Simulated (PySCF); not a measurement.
**C3H7P: NMR shielding calculation**

The run: NMR shielding calculation of C3H7P, SMILES C=CPC. Method and program: GIAO mPW1PW91/pcSseg-2 NMR shielding, non-relativistic, gas phase (PySCF 2.14.0).

The geometry comes from this level: PBE0-D3(BJ)/def2-SVP. Figures and captions count atoms from 1; the log counts them from 0 in places.

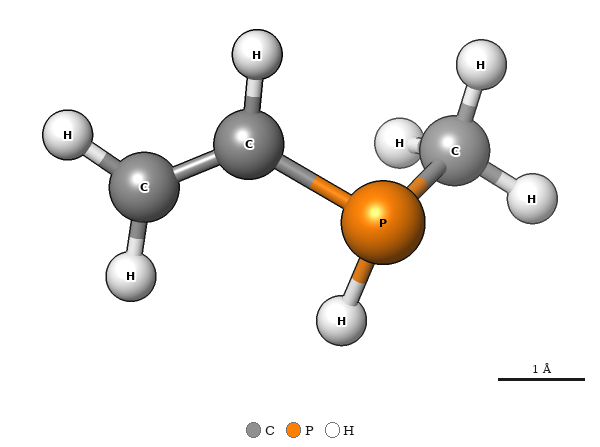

The structure (ball-and-stick view, seen at a tilt). Bond lengths as drawn: C–C 1.34 Å, C–H 1.09 to 1.10 Å, C–P 1.82 to 1.86 Å and H–P 1.43 Å.

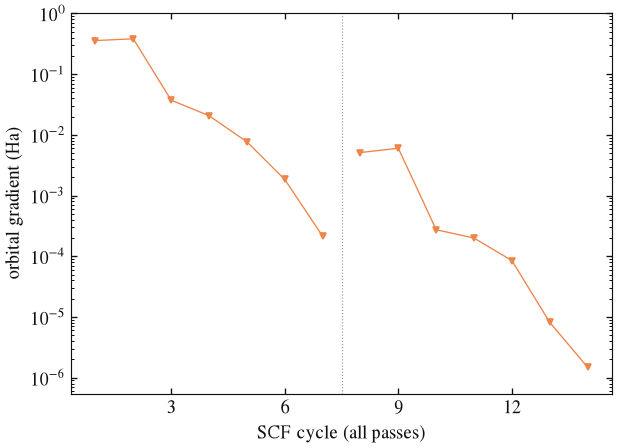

Convergence of the self-consistent field: orbital gradient against the SCF cycle. The dotted line marks the change from a coarse to the final integration grid. The first 7 cycles use a coarse grid, the final grid takes over at cycle 8, and the field converges after 14 cycles in all.

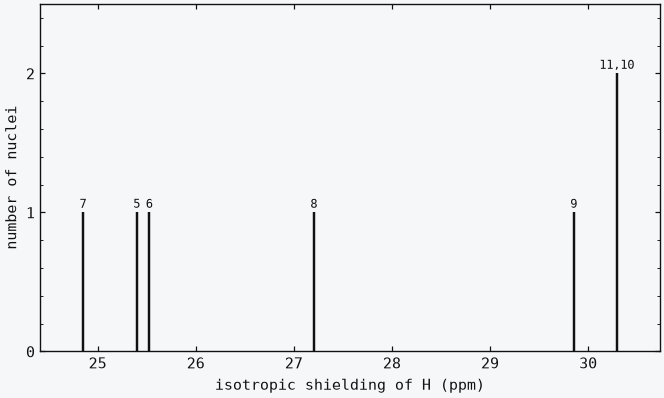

Isotropic shieldings of the hydrogen nuclei in this fixed geometry, labelled by atom number; shielding grows to the right, so chemical shift grows to the left. The least shielded is H7 (24.9 ppm), the most shielded H10 (30.3 ppm).

The input that produced these results follows, with the program's output.

Input file
```
{"job": {"kind": "nmr", "xc": "mPW1PW91", "basis": "pcSseg-2", "pop": false}, "charge": 0, "multiplicity": 1}
C      1.984018    -0.177144    -0.642964
C      1.004066    -0.336934     0.251338
P     -0.268015     0.885058     0.703342
C     -1.803957    -0.016854     0.177782
H      2.054097     0.720159    -1.266825
H      2.760051    -0.936586    -0.781516
H      0.986069    -1.253069     0.857620
H     -0.121917     1.722398    -0.445374
H     -1.736555    -0.429247    -0.839033
H     -2.659240     0.672749     0.237038
H     -1.992230    -0.838106     0.885658
```

The first line tells a small driver script what to run in PySCF; the rest is the geometry in Å.

Launch command:
```bash
OMP_NUM_THREADS=1 python <driver script> task.json out
```

Output
```
coarse grid: 9224 points
cycle   1  E = -459.8655243548  dE =  1.271e-01  |g| = 3.569e-01  |ddm| = 2.185e+00
cycle   2  E = -459.8594620157  dE =  6.062e-03  |g| = 3.814e-01  |ddm| = 5.233e-01
cycle   3  E = -459.8977323085  dE = -3.827e-02  |g| = 3.720e-02  |ddm| = 2.845e-01
cycle   4  E = -459.8980075004  dE = -2.752e-04  |g| = 2.065e-02  |ddm| = 7.049e-02
cycle   5  E = -459.8980992613  dE = -9.176e-05  |g| = 7.669e-03  |ddm| = 1.804e-02
cycle   6  E = -459.8981144527  dE = -1.519e-05  |g| = 1.839e-03  |ddm| = 7.434e-03
cycle   7  E = -459.8981152286  dE = -7.759e-07  |g| = 2.143e-04  |ddm| = 2.036e-03
final grid: 83160 points
cycle   8  E = -459.9035056015  dE = -5.707e-05  |g| = 5.105e-03  |ddm| = 2.690e-02
cycle   9  E = -459.9035030037  dE =  2.598e-06  |g| = 6.004e-03  |ddm| = 7.256e-03
cycle  10  E = -459.9035121691  dE = -9.165e-06  |g| = 2.736e-04  |ddm| = 4.613e-03
cycle  11  E = -459.9035121790  dE = -9.970e-09  |g| = 1.991e-04  |ddm| = 5.050e-04
cycle  12  E = -459.9035121875  dE = -8.440e-09  |g| = 8.472e-05  |ddm| = 2.058e-04
cycle  13  E = -459.9035121894  dE = -1.892e-09  |g| = 8.142e-06  |ddm| = 7.673e-05
cycle  14  E = -459.9035121894  dE = -1.614e-11  |g| = 1.482e-06  |ddm| = 7.309e-06
converged SCF energy = -459.9035121894

GIAO shielding tensors (ppm)
atom      isotropic    diamagn.    paramagn.     s11        s22        s33       span
  0 C       51.019     251.786    -200.767    -67.645     67.990    152.713    220.358
  1 C       31.176     257.233    -226.057    -94.800     31.212    157.118    251.918
  2 P      369.843     965.801    -595.957    308.121    346.884    454.525    146.404
  3 C      174.175     246.491     -72.316    162.257    176.239    184.030     21.773
  4 H       25.399      31.481      -6.083     22.184     24.707     29.305      7.120
  5 H       25.527      29.512      -3.986     22.183     24.628     29.768      7.585
  6 H       24.851      31.791      -6.940     22.325     24.601     27.627      5.302
  7 H       27.204      31.635      -4.431     23.829     26.973     30.811      6.982
  8 H       29.854      30.985      -1.131     25.313     28.203     36.046     10.733
  9 H       30.301      29.432       0.869     26.189     27.383     37.330     11.141
 10 H       30.285      30.570      -0.285     26.486     28.040     36.327      9.841
```

Summary

```tsv
quantity	value
outcome	converged
total energy	−459.903512 hartree
HOMO	−6.63 eV
LUMO	−0.38 eV
dipole moment	1.21 D
isotropic shielding, C	31.2 to 174.2 ppm
isotropic shielding, P	369.8 ppm
isotropic shielding, H	24.9 to 30.3 ppm
hardware	1 CPU thread, shared host
wall time	14 s
peak memory	1 GiB
```

Hardware: one thread of Intel Xeon 6975P-C. The machine was shared with other jobs.
